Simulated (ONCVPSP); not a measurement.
# Pseudopotential generation for La: ONCV, PBE

Task: generate the file, and judge it by its errors in other configurations, its logarithmic derivatives, its ghosts and its cutoff.

Method: ONCVPSP 4.0.1.1 (patched build), PBE, scalar-relativistic.

## (1) The atom and the settings

The settings as typed:

| Property | Result |
| --- | --- |
| element | lanthanum (La, Z = 57) |
| type | optimised norm-conserving Vanderbilt (ONCV) |
| frozen core | [Kr] 4d10 |
| valence charge | 11 |
| reference configuration | 5s2 5p6 5d1 6s1.5 6p0.5 |
| partial waves | 5s+6s: rc 2.45 bohr, ncon 3, nbas 6, qcut 6.4 1/bohr, 2 projectors; 5p+6p: rc 2.80 bohr, ncon 3, nbas 7, qcut 4.8 1/bohr, 2 projectors; 5d: rc 4.00 bohr, ncon 4, nbas 8, qcut 4.8 1/bohr, 1 projector; f scattering state at 0.06 Ha: rc 3.60 bohr, ncon 4, nbas 7, qcut 3.1 1/bohr, 3 projectors, debl 1.6 Ha |
| local potential | polynomial inside 2.35 bohr (lpopt 5, dvloc0 -1 Ha) |
| core correction | not asked for |

The nodes and maxima of the atom's own shells, from an earlier all-electron run, set the scale for the radii.

All-electron outer shells of the reference configuration (PBE, scalar-relativistic, ld1.x):

```csv
shell,level (eV),outermost node (bohr),outermost maximum (bohr)
4d,-104.42,0.32,0.68
5s,-39.49,0.77,1.41
5p,-22.96,0.83,1.58
4f,-4.91,–,0.75
6s,-3.99,1.86,3.79
5d,-3.54,0.95,2.21
6p,-1.61,2.20,4.93
```

## (2) Generation

La.dat reads:

```
# ATOM AND REFERENCE CONFIGURATION
# atsym  z   nc   nv     iexc    psfile
  La 57.00    9    5        4      upf
#
#   n    l    f
    1    0    2.00
    2    0    2.00
    2    1    6.00
    3    0    2.00
    3    1    6.00
    3    2   10.00
    4    0    2.00
    4    1    6.00
    4    2   10.00
    5    0    2.00
    5    1    6.00
    5    2    1.00
    6    0    1.50
    6    1    0.50
#
# PSEUDOPOTENTIAL AND OPTIMIZATION
# lmax
    3
#
#   l,   rc,      ep,       ncon, nbas, qcut
    0    2.45    0.00    3    6    6.40
    1    2.80    0.00    3    7    4.80
    2    4.00    0.00    4    8    4.80
    3    3.60    0.06    4    7    3.10
#
# LOCAL POTENTIAL
# lloc, lpopt,  rc(5),   dvloc0
    4    5    2.35   -1.00
#
# VANDERBILT-KLEINMAN-BYLANDER PROJECTORs
# l, nproj, debl
    0    2    2.90
    1    2    2.70
    2    1    2.20
    3    3    1.60
#
# MODEL CORE CHARGE
# icmod, fcfact, rcfact
    0    0.00    0.00
#
# LOG DERIVATIVE ANALYSIS
# epsh1, epsh2, depsh
   -3.00    5.00    0.02
#
# OUTPUT GRID
# rlmax, drl
    6.00    0.01
#
# TEST CONFIGURATIONS
# ncnf
    4
# nvcnf
#   n    l    f
    5
    5    0    2.00
    5    1    6.00
    5    2    1.00
    6    0    2.00
    6    1    0.00
#
    5
    5    0    2.00
    5    1    6.00
    5    2    1.00
    6    0    1.00
    6    1    0.00
#
    5
    5    0    2.00
    5    1    6.00
    5    2    1.00
    6    0    0.00
    6    1    0.00
#
    5
    5    0    2.00
    5    1    6.00
    5    2    1.00
    6    0    1.50
    6    1    0.00
#
```

Started as:

```
$ oncvpsp.x < La.dat > La.out
```

The output, La.out (without the consistency checks and plot data):

```text
ONCVPSP  (Optimized Norm-Conservinng Vanderbilt PSeudopotential)
scalar-relativistic version 4.0.1.1, modified

#   n    l    f        energy (Ha)
    1    0    2.00    -1.4241523E+03
    2    0    2.00    -2.2672772E+02
    2    1    6.00    -2.0320095E+02
    3    0    2.00    -4.8511027E+01
    3    1    6.00    -4.0999444E+01
    3    2   10.00    -3.0210869E+01
    4    0    2.00    -9.8131864E+00
    4    1    6.00    -7.3707850E+00
    4    2   10.00    -3.8373038E+00
    5    0    2.00    -1.4512239E+00
    5    1    6.00    -8.4367311E-01
    5    2    1.00    -1.3000630E-01
    6    0    1.50    -1.4677329E-01
    6    1    0.50    -5.9367334E-02

Reference configufation results
  iterations    27
  all-electron total energy (Ha)   -8.49324207D+03

Begin loop to  construct optimized pseudo wave functions
and semi-local pseudopoentials for all angular momenta

Calculating optimized projector #   1

 for l=   0

    Fraction of norm inside rc  0.945969
    Optimizing pswf for qcut=   6.40 a_B^-1,  ecut=  20.48 Ha
    Residual kinetic energy error=  8.28D-08 Ha

    Energy error per electron        Cutoff
         Ha          eV             Ha
         0.01000     0.27211        7.89
         0.00100     0.02721       10.50
         0.00010     0.00272       12.53
         0.00001     0.00027       14.02

Calculating optimized projector #   2

 for l=   0

    Fraction of norm inside rc  0.067288
    Optimizing pswf for qcut=   6.40 a_B^-1,  ecut=  20.48 Ha
    Residual kinetic energy error=  3.36D-09 Ha

    Energy error per electron        Cutoff
         Ha          eV             Ha
         0.01000     0.27211        6.28
         0.00100     0.02721        9.82
         0.00010     0.00272       12.60
         0.00001     0.00027       14.92

Calculating optimized projector #   1

 for l=   1

    Fraction of norm inside rc  0.931814
    Optimizing pswf for qcut=   4.81 a_B^-1,  ecut=  11.55 Ha
    Residual kinetic energy error=  1.46D-07 Ha

    Energy error per electron        Cutoff
         Ha          eV             Ha
         0.01000     0.27211        3.78
         0.00100     0.02721        4.98
         0.00010     0.00272        5.98
         0.00001     0.00027        7.42

Calculating optimized projector #   2

 for l=   1

    Fraction of norm inside rc  0.040086
    Optimizing pswf for qcut=   4.81 a_B^-1,  ecut=  11.55 Ha
    Residual kinetic energy error=  9.90D-08 Ha

    Energy error per electron        Cutoff
         Ha          eV             Ha
         0.01000     0.27211        2.55
         0.00100     0.02721        3.91
         0.00010     0.00272        5.13
         0.00001     0.00027        7.37

Calculating optimized projector #   1

 for l=   2

    Fraction of norm inside rc  0.820092
    Optimizing pswf for qcut=   4.81 a_B^-1,  ecut=  11.54 Ha
    Residual kinetic energy error=  4.30D-10 Ha

    Energy error per electron        Cutoff
         Ha          eV             Ha
         0.01000     0.27211        4.02
         0.00100     0.02721        5.53
         0.00010     0.00272        6.82
         0.00001     0.00027        8.02

WARNING wellstate: localized bound state found for n= 4 l= 3
WARNING this state with energy -0.18032288
WARNING will be used for the first projector

   Wellstate for l =  3  n =  7
     eigenvalue =   1.4197
     asymptotic potential =   1.9197
     half-point radius =  6.3948

   Wellstate for l =  3  n =  9
     eigenvalue =   3.0197
     asymptotic potential =   3.5197
     half-point radius =  6.5069

Calculating optimized projector #   1

 for l=   3

    Fraction of norm inside rc  0.990304
    Optimizing pswf for qcut=   3.10 a_B^-1,  ecut=   4.80 Ha
    Residual kinetic energy error=  9.91D-02 Ha

    Energy error per electron        Cutoff
         Ha          eV             Ha
         0.01000     0.27211       13.31
         0.00100     0.02721       16.58
         0.00010     0.00272       22.90
         0.00001     0.00027       35.40

Calculating optimized projector #   2

 for l=   3

    Fraction of norm inside rc  0.261679
    Optimizing pswf for qcut=   3.10 a_B^-1,  ecut=   4.80 Ha
    Residual kinetic energy error=  8.12D-01 Ha

    Energy error per electron        Cutoff
         Ha          eV             Ha
         0.01000     0.27211       19.16
         0.00100     0.02721       22.97
         0.00010     0.00272       30.96
         0.00001     0.00027       46.12

Calculating optimized projector #   3

 for l=   3

    Fraction of norm inside rc  0.202757
    Optimizing pswf for qcut=   3.10 a_B^-1,  ecut=   4.80 Ha
    Residual kinetic energy error=  1.52D+00 Ha

    Energy error per electron        Cutoff
         Ha          eV             Ha
         0.01000     0.27211       21.84
         0.00100     0.02721       26.01
         0.00010     0.00272       29.99
         0.00001     0.00027       36.32

Construct Vanderbilt / Kleinmman-Bylander projectors

B matrix Hermiticity error, ll=   0
   1   2    8.6774E-05

  Orthonormal projector coefficients  5.0475E+00  6.0001E-01

B matrix Hermiticity error, ll=   1
   1   2    3.1884E-05

  Orthonormal projector coefficients  2.3059E+00  5.3977E-01

B matrix Hermiticity error, ll=   3
   1   2    1.4532E-04
   1   3    2.4239E-04
   2   3   -7.2390E-05

  Orthonormal projector coefficients -4.6160E+00 -3.4998E+00 -1.0373E+00

Pseudoatom total energy  -31.733689

Diagnostic tests using Vanderbilt-Kleinman-Bylander pseudopotentials
  1 or more projectors used as specified by nproj input data

   l    rcore       rmatch      e in        delta e   norm test  slope test

   0   2.4607116   2.5354241  -1.4512239  -0.0000006   1.0001069   1.0001020
   0   2.4607116   2.5354241  -0.1467733   0.0000013   1.0000227   1.0000163

   1   2.8068312   2.8920527  -0.8436731   0.0000012   1.0000806   1.0000820
   1   2.8068312   2.8920527  -0.0593673   0.0000009   1.0000250   1.0000142

   2   4.0187884   4.1408075  -0.1300063  -0.0000001   0.9999994   1.0000018

   3   3.6085397   3.7181028  -0.1803229  -0.0000002   0.9995997   0.9996016
   3   3.6085397   3.7181028   1.4196771   0.0000051   1.0001583   1.0001583
   3   3.6085397   3.7181028   3.0196771  -0.0000004   1.0000553   1.0000553

 Testing for bound ghosts
   n   l    E NL Schr. Eq   E Basis Diag.   E Cutoff

   1   0       -1.451224       -1.451223     21.27
   2   0       -0.146772       -0.127127     21.27

   2   1       -0.843672       -0.843673     28.47
   3   1       -0.059366       -0.031202     28.47

   3   2       -0.130006       -0.129963     16.02

       3                       -0.180283     29.99  WARNING - GHOST(-)

 Testing for highly-localized positive-energy ghosts
       l    <radius>/rc     E Basis Diag.   E Cutoff

       0        0.850090        4.029551     21.27  WARNING - GHOST(+)

Test configuration 0

   n   l     f        eae           eps        diff
   1   0  2.0000-1424.15226501
   2   0  2.0000 -226.72771774
   2   1  6.0000 -203.20095030
   3   0  2.0000  -48.51102686
   3   1  6.0000  -40.99944413
   3   2 10.0000  -30.21086872
   4   0  2.0000   -9.81318637
   4   1  6.0000   -7.37078497
   4   2 10.0000   -3.83730385
   5   0  2.0000   -1.45122386   -1.45122445   -5.91D-07
   5   1  6.0000   -0.84367311   -0.84367192    1.19D-06
   5   2  1.0000   -0.13000630   -0.13000639   -9.04D-08
   6   0  1.5000   -0.14677329   -0.14677197    1.31D-06
   6   1  0.5000   -0.05936733   -0.05936644    8.92D-07

    Total energies and differences
      AE_ref= -8.49324207D+03  AE_tst= -8.49324207D+03  dif=  0.00D+00
      PS_ref= -3.17336888D+01  PS_tst= -3.17336888D+01  dif= -6.39D-14
      PSP excitation error=  6.39D-14

Test configuration 1

   n   l     f        eae           eps        diff
   1   0  2.0000-1424.13117956
   2   0  2.0000 -226.70673945
   2   1  6.0000 -203.17998646
   3   0  2.0000  -48.48997445
   3   1  6.0000  -40.97839441
   3   2 10.0000  -30.18982646
   4   0  2.0000   -9.79216496
   4   1  6.0000   -7.34978495
   4   2 10.0000   -3.81635258
   5   0  2.0000   -1.43043826   -1.43046138   -2.31D-05
   5   1  6.0000   -0.82320022   -0.82324827   -4.80D-05
   5   2  1.0000   -0.11356961   -0.11359160   -2.20D-05
   6   0  2.0000   -0.13522399   -0.13522055    3.44D-06

    Total energies and differences
      AE_ref= -8.49324207D+03  AE_tst= -8.49328529D+03  dif= -4.32D-02
      PS_ref= -3.17336888D+01  PS_tst= -3.17769144D+01  dif= -4.32D-02
      PSP excitation error=  2.00D-06

Test configuration 2

   n   l     f        eae           eps        diff
   1   0  2.0000-1424.34753378
   2   0  2.0000 -226.92230502
   2   1  6.0000 -203.39558312
   3   0  2.0000  -48.70554481
   3   1  6.0000  -41.19396476
   3   2 10.0000  -30.40536611
   4   0  2.0000  -10.00745267
   4   1  6.0000   -7.56500342
   4   2 10.0000   -4.03138876
   5   0  2.0000   -1.64426872   -1.64444313   -1.74D-04
   5   1  6.0000   -1.03637706   -1.03648012   -1.03D-04
   5   2  1.0000   -0.31269927   -0.31265483    4.44D-05
   6   0  1.0000   -0.30662357   -0.30663513   -1.16D-05

    Total energies and differences
      AE_ref= -8.49324207D+03  AE_tst= -8.49306604D+03  dif=  1.76D-01
      PS_ref= -3.17336888D+01  PS_tst= -3.15576258D+01  dif=  1.76D-01
      PSP excitation error= -3.77D-05

Test configuration 3

   n   l     f        eae           eps        diff
   1   0  2.0000-1424.60227329
   2   0  2.0000 -227.17598930
   2   1  6.0000 -203.64930187
   3   0  2.0000  -48.95911438
   3   1  6.0000  -41.44753351
   3   2 10.0000  -30.65891751
   4   0  2.0000  -10.26030449
   4   1  6.0000   -7.81771601
   4   2 10.0000   -4.28376684
   5   0  2.0000   -1.89340706   -1.89368841   -2.81D-04
   5   1  6.0000   -1.28320432   -1.28331623   -1.12D-04
   5   2  1.0000   -0.54013122   -0.53988708    2.44D-04

    Total energies and differences
      AE_ref= -8.49324207D+03  AE_tst= -8.49266590D+03  dif=  5.76D-01
      PS_ref= -3.17336888D+01  PS_tst= -3.11574035D+01  dif=  5.76D-01
      PSP excitation error= -1.19D-04

Test configuration 4

   n   l     f        eae           eps        diff
   1   0  2.0000-1424.23415153
   2   0  2.0000 -226.80935302
   2   1  6.0000 -203.28261474
   3   0  2.0000  -48.59260392
   3   1  6.0000  -41.08102394
   3   2 10.0000  -30.29243945
   4   0  2.0000   -9.89470272
   4   1  6.0000   -7.45229618
   4   2 10.0000   -3.91879075
   5   0  2.0000   -1.53248237   -1.53258260   -1.00D-04
   5   1  6.0000   -0.92507660   -0.92515424   -7.76D-05
   5   2  1.0000   -0.20922438   -0.20922364    7.44D-07
   6   0  1.5000   -0.21847548   -0.21847774   -2.26D-06

    Total energies and differences
      AE_ref= -8.49324207D+03  AE_tst= -8.49319711D+03  dif=  4.50D-02
      PS_ref= -3.17336888D+01  PS_tst= -3.16887192D+01  dif=  4.50D-02
      PSP excitation error= -1.30D-05
```

Run time: 8 s. Hardware: 1 thread of Neoverse-N1, shared host.

The projector energies used in the f channel were -0.180, 1.420, 3.020 Ha; the program set a typed value aside.

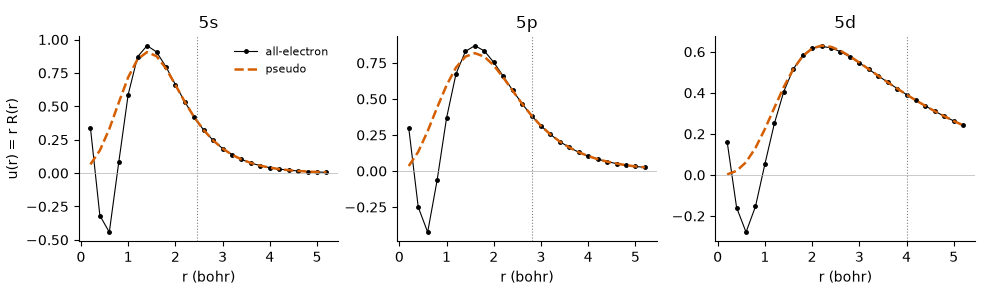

Bound waves of the atom and their pseudo partners (5s, 5p, 5d), with the matching radii dotted. The curves join 26 sampled radii, too few to resolve the innermost nodes.

## (3) Transferability, from the output's test configurations

The tests as a table, with energies relative to 5s2 5p6 5d1 6s1.5 6p0.5.

```tsv
valence configuration	charge	ΔE all-electron (eV)	error AE − PS (meV)
5s2 5p6 5d1 6s2 6p0	0	-1.176	+0.1
5s2 5p6 5d1 6s1 6p0	+1	4.790	-1.0
5s2 5p6 5d1 6s0 6p0	+2	15.678	-3.2
5s2 5p6 5d1 6s1.5 6p0	+0.5	1.223	-0.4
```

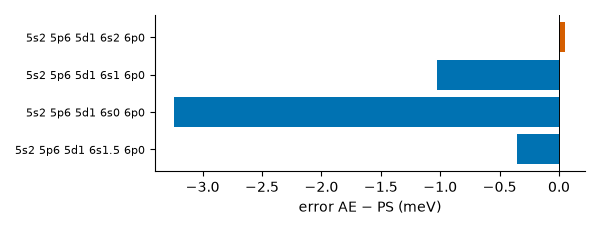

Error of the potential in each test configuration.

## (4) Logarithmic derivatives

Taken from the files of the generation run. The phase is arctan(r·R′/R) of the radial function R, unwrapped, with energies in Ha. A pole is an energy at which the radial function vanishes at the test radius. The pseudo phase is shifted by a multiple of π to meet the all-electron one at the reference energy. Levels narrower than the energy grid can be missing from the poles. The last column is the largest difference on the grid between −0.5 and +0.5 Ha.

| channel | radius (bohr) | reference (Ha) | poles AE | poles PS | window around the reference with phases within 0.05 rad (Ha) | largest difference near zero (rad) |
| --- | --- | --- | --- | --- | --- | --- |
| s | 2.49 | -0.15 | -1.24, 3.07 | -1.24, 2.91, 4.50 | below 3.5 | 0.001 |
| p | 2.84 | -0.06 | -0.67, 2.49 | -0.67, 2.35, 4.85 | below 2.9 | 0.001 |
| d | 4.07 | -0.13 | -0.02, 1.31, 3.46 | -0.02, 1.27, 3.01 | below 1.7 | 0.010 |
| f | 3.65 | -0.18 | -0.17, 1.04, 2.92 | -0.17, 1.03, 2.92 | -0.2 to -0.1 | 0.310 |

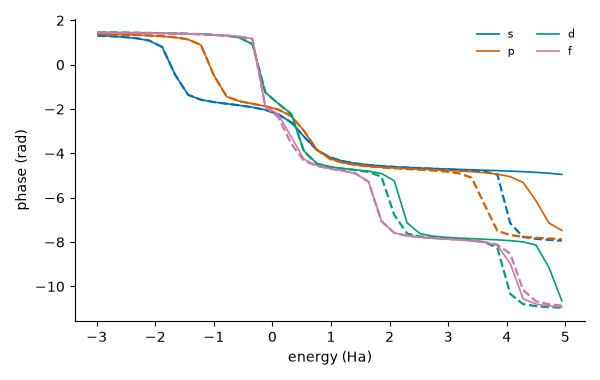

All-electron (solid) and pseudo (dashed) phases against energy.

## (5) Convergence and ghost test

From the same output: the cutoffs (Ha) at which the residual kinetic energy of the hardest occupied pseudo-wave falls to 1 and 0.1 mHa per electron are 10 Ha and 13 Ha.

The program's own ghost test: no bound ghost flagged but for a GHOST(-) flag that falls on a real empty level of the atom; GHOST(+) flagged for s at 109.6 eV.

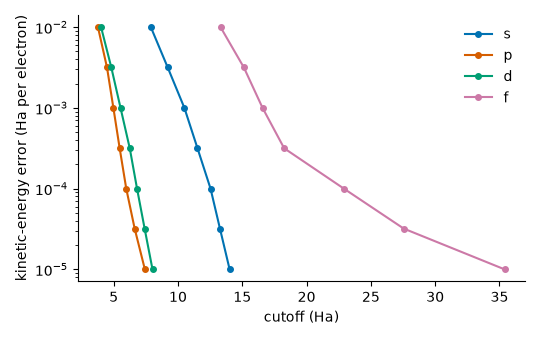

Convergence profile of the first projector's wave in each channel.

## (6) Results

```
                                                quantity                              value
  cutoffs for 1 and 0.1 mHa per electron, occupied waves                    10 Ha and 13 Ha
                                            bound ghosts                         none found
                                          GHOST(+) flags                        s at 110 eV
                            largest test error (AE − PS)  -3.2 meV, for 5s2 5p6 5d1 6s0 6p0
largest phase difference near zero energy, channels read                          0.310 rad
                 projector energies reset by the program         f: -0.180, 1.420, 3.020 Ha
```

What this shows: The worst unpolarised test, 5s2 5p6 5d1 6s0 6p0, is off by 3.2 meV on 15.7 eV; by total energies transferability rates as very good. The potential is soft on the atom at that tolerance: the looser tolerance needs 10 Ha. That counts occupied waves only; other projectors can need more. No bound ghost shows below the valence levels. Near zero energy the largest phase difference among the channels read is 0.31 rad, in the f channel. The program also flags highly localised states, GHOST(+) (s). These are tests on the free atom; a crystal test is still owed.
